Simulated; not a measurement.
The compound is PtCl2 (1T sheet).

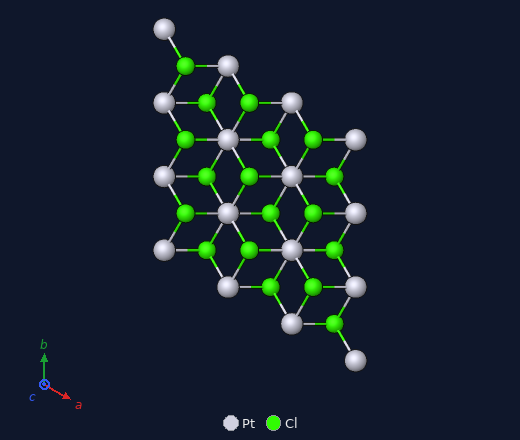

The structure (platinum light grey, chlorine green). 3×3×1 cells are drawn. Some periodic images of atoms are drawn too.

The cell holds 3 atoms: 1 Pt and 2 Cl. Cell: a = 3.621 Å, b = 3.621 Å, c = 30.182 Å, α = 90.0°, β = 90.0°, γ = 120.0°. Vacuum lies along c.

```xyz
3
Lattice="2.5608 0.0000 -2.5608 -2.5608 2.5608 0.0000 17.4258 17.4258 17.4258" Properties=species:S:1:pos:R:3
Pt    5.5400    5.5400    5.5400
Cl    5.4337    7.9944    5.4337
Cl    5.6464    5.6464    3.0856
```

The structure was relaxed with LDA. The structure was generated from a model, not taken from a measurement. The runs that relaxed it are not among those shown. The program's search for lower electronic states was switched off, so nothing shows that the state found is the lowest. Spin-orbit coupling is left out unless a run names it. PAW set soft_2, made with PBE.

A constrained-RPA run (non-magnetic LDA; Pt d, bands v4 to c1, 6×6×1 mesh, medium accuracy) builds 5 functions on bands 3.5 eV wide, with 8.0 electrons in the window. The bare on-site interaction is 11.3 eV and the bare J 0.38 eV.

**Question.** Estimate U, U′ and J.

On the Pt d shell, U = 4.02 eV (36 % of the bare value), U′ = 3.42 eV, J = 0.27 eV.

The parent state is non-magnetic and the interaction static (zero frequency); U depends on the window and the orbitals, so it belongs to this model alone. Spin-orbit coupling, which is strong for atoms this heavy, is left out.

Run time: 87 s on 8 threads of Intel Xeon Platinum 8559C (Emerald Rapids), shared host (SCF and constrained RPA, LDA, PtCl2, 3 atoms, k-mesh 6×6×1, cutoff 420 eV, screening k-mesh 6×6×1).

[Paths, hosts, dates, memory and timing lines, banners, echoed tables and standing remarks are left out of the program output.]

[Logs are printed without paths, hosts, clocks, repeated set-up lines and the standing remarks that a program may print on its own settings, such as how far it seeks lower states.]

[Runs of the session that timed out or met a known fault of the program may be left out.]

[Hosts, paths, dates, database ids (printed as entryN), source tags and the programs' standing remarks are cut or masked in the printed files.]
